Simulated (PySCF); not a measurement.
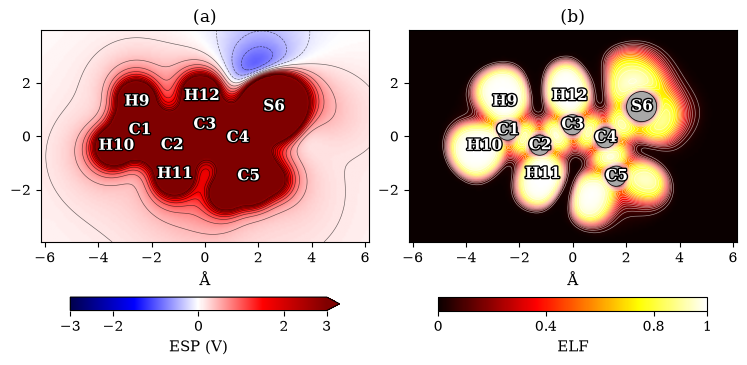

*C5H9ClSSi (SMILES C=C/C=C(\C)S[SiH2]Cl). (a) molecular electrostatic potential; (b) ELF on the plane of atoms C2, C1 and H9. Grey discs cover the atomic cores in the ELF map.*

Geometry: GFN2-xTB.

These are results of PBE0/pcSseg-1, SCF density, gas phase, non-relativistic (PySCF), not measurements.

The calculation's input:

```
{"job": {"kind": "nmr", "xc": "PBE0", "basis": "pcSseg-1"}, "charge": 0, "multiplicity": 1}
C      3.094742    -0.864529     1.162998
C      2.120019    -0.198840     0.549748
C      0.838026    -0.789799     0.252409
C     -0.195500    -0.178102    -0.333153
C     -0.253066     1.231296    -0.818109
S     -1.680307    -1.141726    -0.607735
Si    -3.113163    -0.076579     0.586804
Cl    -2.287376     0.458123     2.344071
H      2.971801    -1.891311     1.465154
H      4.043529    -0.407616     1.385477
H      2.274029     0.832525     0.265710
H      0.720533    -1.824445     0.545005
H     -0.837169     1.284738    -1.735014
H     -0.731243     1.868565    -0.071368
H      0.742856     1.618887    -1.015742
H     -4.177874    -1.042910     0.766608
H     -3.536835     1.133751    -0.103312
```

Run with:

```sh
OMP_NUM_THREADS=1 python probes_run.py task.json out
```

### What do the fields say about this system?

The section cuts through C, S and H sites. C–C (1.33 Å): the ELF peaks at about 0.95 between the atoms (a multiple bond). C–S (1.79 Å): the ELF peaks at about 0.90 between the atoms (localised, covalent bonding). C–H (1.08 Å): the ELF climbs to about 1 towards the hydrogen, as it does in any bond to H; an ordinary covalent bond to hydrogen. C–C (1.44 Å): the ELF peaks at about 0.95 between the atoms (a covalent bond). C–C (1.49 Å): the ELF peaks at about 0.95 between the atoms, as expected for localised, covalent bonding. The ELF also peaks beside S6, away from the bonds: lone-pair regions. Outside the dense part of the molecule the potential is most negative (−0.9 V) near S6.

The PBE0/pcSseg-1 NMR shielding run behind this (17 atoms in its input) took 85 s (wall time) on one thread of Arm Neoverse N1, with a peak memory of 0.91 GiB. The host was shared with other jobs.
